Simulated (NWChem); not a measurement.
**GaBH$_{3}$ClO: energy and gradient calculation**

The run: energy and gradient calculation of GaBH$_{3}$ClO. Method and program: B3LYP/6-31G*, RKS (NWChem 7.3.0).

The geometry comes from this level: PBE0-D4/def2-TZVP.

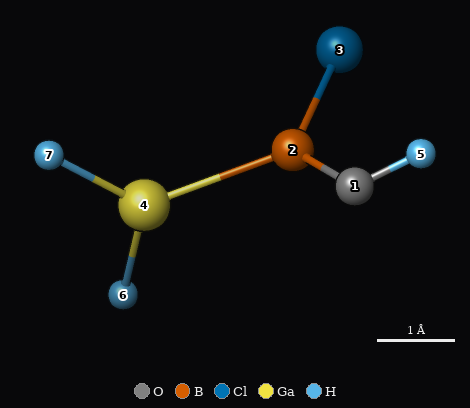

The input geometry (ball-and-stick view, seen at a tilt; atoms are numbered from 1 in the order of the input). Sticks mark near contacts. Bond lengths as drawn: B–Cl 1.79 Å, B–Ga 2.09 Å, B–O 1.34 Å, Ga–H 1.57 Å and H–O 0.97 Å.

The input:
```
START mymol
memory total 2200 mb

GEOMETRY units angstroms noautosym nocenter noautoz
O    -0.845500   -1.229100    0.927100
B    -0.031900   -0.664900    0.017900
Cl    0.899000   -1.736200   -1.070500
Ga    0.202400    1.406200   -0.190800
H    -0.850900   -2.194300    0.905900
H    -0.691300    2.232500   -1.186100
H     1.318000    2.185900    0.596500
END

BASIS spherical bse
O library 6-31G*
B library 6-31G*
Cl library 6-31G*
Ga library 6-31G*
H library 6-31G*
END

DFT
xc b3lyp
mult 1
grid xfine
convergence energy 1e-08
iterations 100
mulliken
print low
END

TASK dft gradient
```

Run as:
```bash
nwchem mymol.nw > mymol.out
```

Log:
```
Northwest Computational Chemistry Package (NWChem) 7.3.0
             --------------------------------------------------------

           Job information
           ---------------

    nwchem branch   = 7.3.0
    use scalapack   = T
    input           = mymol.nw
    prefix          = mymol.
    data base       = ./mymol.db
    status          = startup
    nproc           =        1

           Memory information
           ------------------

    heap     =     72089600 doubles =      550.0 Mbytes
    stack    =     72089597 doubles =      550.0 Mbytes
    global   =    144179200 doubles =     1100.0 Mbytes (distinct from heap & stack)
    total    =    288358397 doubles =     2200.0 Mbytes
    verify   = yes
    hardfail = no

           Directory information
           ---------------------

  0 permanent = .
  0 scratch   = .

                                NWChem Input Module
                                -------------------

 Scaling coordinates for geometry "geometry" by  1.889725989
 (inverse scale =  0.529177249)

                             Geometry "geometry" -> ""
                             -------------------------

 Output coordinates in angstroms (scale by  1.889725989 to convert to a.u.)

  No.       Tag          Charge          X              Y              Z
 ---- ---------------- ---------- -------------- -------------- --------------
    1 O                    8.0000    -0.84550000    -1.22910000     0.92710000
    2 B                    5.0000    -0.03190000    -0.66490000     0.01790000
    3 Cl                  17.0000     0.89900000    -1.73620000    -1.07050000
    4 Ga                  31.0000     0.20240000     1.40620000    -0.19080000
    5 H                    1.0000    -0.85090000    -2.19430000     0.90590000
    6 H                    1.0000    -0.69130000     2.23250000    -1.18610000
    7 H                    1.0000     1.31800000     2.18590000     0.59650000

      Atomic Mass
      -----------

      O                 15.994910
      B                 11.009310
      Cl                34.968850
      Ga                68.925700
      H                  1.007825

 Effective nuclear repulsion energy (a.u.)     275.8526728100

            Nuclear Dipole moment (a.u.)
            ----------------------------
        X                 Y               Z
 ---------------- ---------------- ----------------
    27.2303845776     5.9405426177   -30.7849591622

            XYZ format geometry
            -------------------
     7
 geometry
 O                    -0.84550000    -1.22910000     0.92710000
 B                    -0.03190000    -0.66490000     0.01790000
 Cl                    0.89900000    -1.73620000    -1.07050000
 Ga                    0.20240000     1.40620000    -0.19080000
 H                    -0.85090000    -2.19430000     0.90590000
 H                    -0.69130000     2.23250000    -1.18610000
 H                     1.31800000     2.18590000     0.59650000

 ==============================================================================
                                internuclear distances
 ------------------------------------------------------------------------------
       center one      |      center two      | atomic units |  angstroms
 ------------------------------------------------------------------------------
    2 B                |   1 O                |     2.54020  |     1.34421
    3 Cl               |   2 B                |     3.37985  |     1.78854
    4 Ga               |   2 B                |     3.95847  |     2.09473
    5 H                |   1 O                |     1.82443  |     0.96545
    6 H                |   4 Ga               |     2.97120  |     1.57229
    7 H                |   4 Ga               |     2.97134  |     1.57237
 ------------------------------------------------------------------------------
                         number of included internuclear distances:          6
 ==============================================================================

 ==============================================================================
                                 internuclear angles
 ------------------------------------------------------------------------------
        center 1       |       center 2       |       center 3       |  degrees
 ------------------------------------------------------------------------------
    2 B                |   1 O                |   5 H                |   114.09
    1 O                |   2 B                |   3 Cl               |   118.37
    1 O                |   2 B                |   4 Ga               |   123.37
    3 Cl               |   2 B                |   4 Ga               |   118.25
    2 B                |   4 Ga               |   6 H                |   121.27
    2 B                |   4 Ga               |   7 H                |   121.32
    6 H                |   4 Ga               |   7 H                |   117.36
 ------------------------------------------------------------------------------
                            number of included internuclear angles:          7
 ==============================================================================

                      Basis "ao basis" -> "" (spherical)
                      -----
  [basis functions not shown]

 Summary of "ao basis" -> "" (spherical)
 ------------------------------------------------------------------------------
       Tag                 Description            Shells   Functions and Types
 ---------------- ------------------------------  ------  ---------------------
 O                           6-31G*                  6       14   3s2p1d
 B                           6-31G*                  6       14   3s2p1d
 Cl                          6-31G*                  8       18   4s3p1d
 Ga                          6-31G*                 12       32   5s4p3d
 H                           6-31G*                  2        2   2s

                                 NWChem DFT Module
                                 -----------------

  Caching 1-el integrals
   Time after variat. SCF:      0.6

     ---------------------------------------------
      Total Density - Mulliken Population Analysis
     ---------------------------------------------

    Atom       Charge   Shell Charges
 -----------   ------   -------------------------------------------------------
    1 O    8     8.84   2.00  0.94  3.12  0.88  1.90  0.01
    2 B    5     4.35   2.00  0.59  0.95  0.50  0.23  0.08
    3 Cl  17    17.34   2.00  2.00  5.98  1.38  3.70  0.55  1.72  0.01
    4 Ga  31    30.82   2.00  2.00  6.00  2.00  5.99  1.22  1.22  0.12  0.21  6.83  2.97  0.26
    5 H    1     0.46   0.35  0.11
    6 H    1     1.09   0.47  0.62
    7 H    1     1.09   0.47  0.62
   Time prior to 1st pass:      0.6

           Memory utilization after 1st SCF pass:
           Heap Space remaining (MW):       33.49            33491584
          Stack Space remaining (MW):       72.09            72088972

   convergence    iter        energy       DeltaE   RMS-Dens  Diis-err    time
 ---------------- ----- ----------------- --------- --------- ---------  ------
 d= 0,ls=0.0,diis     1  -2486.6799557278 -2.76D+03  1.40D-02  5.86D-01     2.9
 d= 0,ls=0.0,diis     2  -2486.6548292428  2.51D-02  6.73D-03  9.93D-01     5.0
 d= 0,ls=0.0,diis     3  -2486.7546698990 -9.98D-02  1.74D-03  3.95D-02     7.2
 d= 0,ls=0.0,diis     4  -2486.7576095068 -2.94D-03  9.32D-04  7.43D-03     9.4
 d= 0,ls=0.0,diis     5  -2486.7585187447 -9.09D-04  1.77D-04  2.78D-04    11.7
  Resetting Diis
 d= 0,ls=0.0,diis     6  -2486.7585580156 -3.93D-05  1.71D-05  1.49D-06    13.9
 d= 0,ls=0.0,diis     7  -2486.7585582081 -1.93D-07  9.56D-06  2.17D-07    16.1
 d= 0,ls=0.0,diis     8  -2486.7585582098 -1.72D-09  4.40D-06  2.58D-07    18.3

         Total DFT energy =    -2486.758558209812
      One electron energy =    -4006.894129626548
           Coulomb energy =     1361.436939448706
    Exchange-Corr. energy =     -117.154040842006
 Nuclear repulsion energy =      275.852672810036

 Numeric. integr. density =       63.999999984056

     Total iterative time =     17.7s

     ---------------------------------------------
      Total Density - Mulliken Population Analysis
     ---------------------------------------------

    Atom       Charge   Shell Charges
 -----------   ------   -------------------------------------------------------
    1 O    8     8.52   2.00  0.91  2.95  0.90  1.74  0.02
    2 B    5     4.58   2.00  0.57  1.36  0.33  0.24  0.10
    3 Cl  17    17.18   2.00  2.00  5.97  1.40  3.64  0.53  1.61  0.02
    4 Ga  31    31.22   2.00  2.00  6.00  2.00  5.99  1.33  1.60  0.05  0.16  6.79  2.93  0.36
    5 H    1     0.58   0.47  0.11
    6 H    1     0.96   0.48  0.48
    7 H    1     0.96   0.48  0.48

     -------------------------------------------
      Total Density - Lowdin Population Analysis
     -------------------------------------------

    Atom       Charge   Shell Charges
 -----------   ------   -------------------------------------------------------
    1 O    8     8.20   1.99  0.83  2.78  0.64  1.92  0.04
    2 B    5     5.18   1.98  0.44  1.24  0.38  0.91  0.23
    3 Cl  17    16.98   2.00  1.99  5.91  1.14  3.35  0.62  1.95  0.02
    4 Ga  31    30.97   2.00  2.00  6.00  1.98  5.91  0.85  1.39  0.29  0.44  6.60  3.06  0.45
    5 H    1     0.66   0.44  0.22
    6 H    1     1.00   0.46  0.54
    7 H    1     1.00   0.46  0.54

                         DFT ENERGY GRADIENTS

    atom               coordinates                        gradient
                 x          y          z           x          y          z
   1 O      -1.597763  -2.322662   1.751965    0.002632  -0.007712  -0.003200
   2 B      -0.060282  -1.256479   0.033826    0.001160  -0.003364  -0.001421
   3 Cl      1.698864  -3.280942  -2.022952   -0.004081   0.004316   0.004754
   4 Ga      0.382481   2.657333  -0.360560    0.000800   0.002094  -0.000872
   5 H      -1.607968  -4.146626   1.711903    0.000016   0.008079   0.000209
   6 H      -1.306368   4.218813  -2.241404    0.001544  -0.001759   0.001864
   7 H       2.490659   4.130752   1.127222   -0.002070  -0.001654  -0.001333

 Task  times  cpu:       29.2s     wall:       29.2s
 Total times  cpu:       29.3s     wall:       29.3s
```

Key numbers:

- outcome: converged
- total energy: −2486.758558 hartree
- largest force: 0.450 eV/Å
- hardware: 1 thread of Intel Xeon (Granite Rapids), 32 GiB of memory available, shared host
- wall time: 30 s
- peak memory: 0.13 GiB
